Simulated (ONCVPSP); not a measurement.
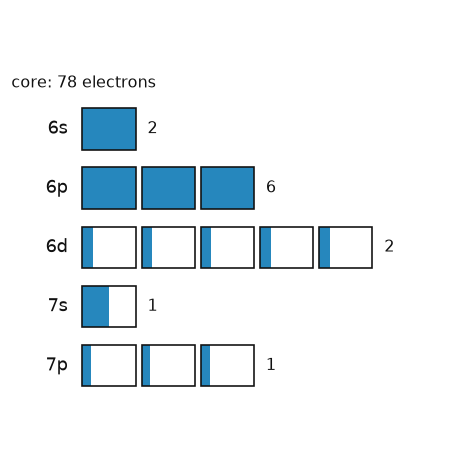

*The valence shells of the reference configuration: a box for each of the 2l + 1 orbitals, shaded by the share of the shell that is filled, with the electron count at the right.*

# Pseudopotential generation for Th

- system: thorium (Th, Z = 90), core [Xe] 4f14 5d10, reference valence 6s2 6p6 6d2 7s1 7p1, valence charge 12.
- method: ONCV potential, PBE, scalar-relativistic, made with ONCVPSP 4.0.1

The input:
```
# ATOM AND REFERENCE CONFIGURATION
# atsym  z   nc   nv     iexc    psfile
  Th 90.00   13    5        4      upf
#
#   n    l    f
    1    0    2.00
    2    0    2.00
    2    1    6.00
    3    0    2.00
    3    1    6.00
    3    2   10.00
    4    0    2.00
    4    1    6.00
    4    2   10.00
    4    3   14.00
    5    0    2.00
    5    1    6.00
    5    2   10.00
    6    0    2.00
    6    1    6.00
    6    2    2.00
    7    0    1.00
    7    1    1.00
#
# PSEUDOPOTENTIAL AND OPTIMIZATION
# lmax
    3
#
#   l,   rc,      ep,       ncon, nbas, qcut
    0    2.20    0.00    3    6    6.50
    1    3.00    0.00    4    7    4.10
    2    4.00    0.00    4    8    3.10
    3    3.30    0.32    3    6    3.80
#
# LOCAL POTENTIAL
# lloc, lpopt,  rc(5),   dvloc0
    4    2    1.85    0.00
#
# VANDERBILT-KLEINMAN-BYLANDER PROJECTORs
# l, nproj, debl
    0    2    3.20
    1    2    2.60
    2    2    1.00
    3    2    3.50
#
# MODEL CORE CHARGE
# icmod, fcfact, rcfact
    0    0.00    0.00
#
# LOG DERIVATIVE ANALYSIS
# epsh1, epsh2, depsh
   -3.00    5.00    0.02
#
# OUTPUT GRID
# rlmax, drl
    6.00    0.01
#
# TEST CONFIGURATIONS
# ncnf
    4
# nvcnf
#   n    l    f
    5
    6    0    2.00
    6    1    6.00
    6    2    2.00
    7    0    2.00
    7    1    0.00
#
    5
    6    0    2.00
    6    1    6.00
    6    2    2.00
    7    0    1.00
    7    1    0.00
#
    5
    6    0    2.00
    6    1    6.00
    6    2    2.00
    7    0    0.00
    7    1    0.00
#
    5
    6    0    2.00
    6    1    6.00
    6    2    1.00
    7    0    0.00
    7    1    0.00
#
```

Run as:
```bash
oncvpsp.x < Th.dat > Th.out
```

Output (extracts):
```
ONCVPSP  (Optimized Norm-Conservinng Vanderbilt PSeudopotential)
scalar-relativistic version 4.0.1

#   n    l    f        energy (Ha)
    1    0    2.00    -4.0448222E+03
    2    0    2.00    -7.5007687E+02
    2    1    6.00    -6.2736103E+02
    3    0    2.00    -1.8803030E+02
    3    1    6.00    -1.5378575E+02
    3    2   10.00    -1.2316245E+02
    4    0    2.00    -4.7314647E+01
    4    1    6.00    -3.6124193E+01
    4    2   10.00    -2.4548138E+01
    4    3   14.00    -1.2154804E+01
    5    0    2.00    -1.0459158E+01
    5    1    6.00    -7.0523719E+00
    5    2   10.00    -3.3893403E+00
    6    0    2.00    -1.7351801E+00
    6    1    6.00    -9.0534685E-01
    6    2    2.00    -1.5105667E-01
    7    0    1.00    -1.9143094E-01
    7    1    1.00    -6.8305332E-02

Reference configufation results
  iterations    26
  all-electron total energy (Ha)   -2.64474926D+04

Begin loop to  construct optimized pseudo wave functions
and semi-local pseudopoentials for all angular momenta

Calculating optimized projector #   1

 for l=   0

    Fraction of norm inside rc  0.908449
    Optimizing pswf for qcut=   6.50 a_B^-1,  ecut=  21.11 Ha
    Residual kinetic energy error=  1.61D-07 Ha
 ERROR pspot:  first pseudo wave function has node,          program will stop
 ERROR pspot: try changing psp parameters for this l
```

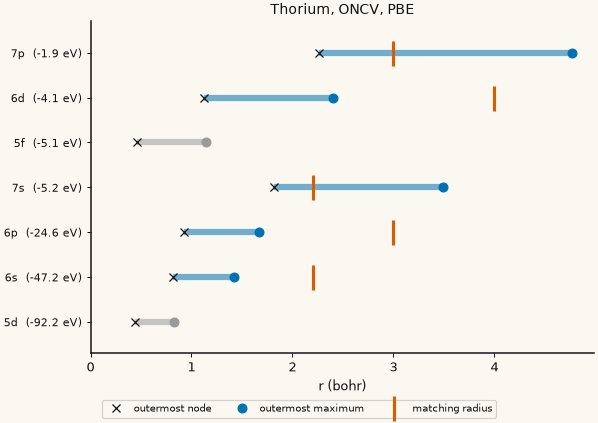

*Outer shells of the all-electron reference atom: each bar runs from the outermost node (or the nucleus) to the outermost maximum of u(r); the tick is the radius chosen for the pseudo-wave. Shells without a tick have no pseudo-wave of their own. Levels, nodes and maxima are from ld1.x, scalar-relativistic.*

- Radii against the shells: 6s: 2.20 bohr, outside the maximum; 6p: 3.00 bohr, outside the maximum; 7s: 2.20 bohr, between node and maximum; 6d: 4.00 bohr, outside the maximum; 7p: 3.00 bohr, between node and maximum.

Outcome:

```tsv
quantity	value
outcome	ended with an error
hardware	1 CPU thread, shared host
```

Diagnosis:

The generator stopped with the message “ERROR pspot: first pseudo wave function has node, program will stop”. In words: the optimised pseudo-wave of the first projector has a node, so the radial equation cannot be inverted for a potential. It was at work on the s channel when it stopped.

Timing: the ONCVPSP run behind this lasted 0.19 s of wall time on one thread (processor not recorded).
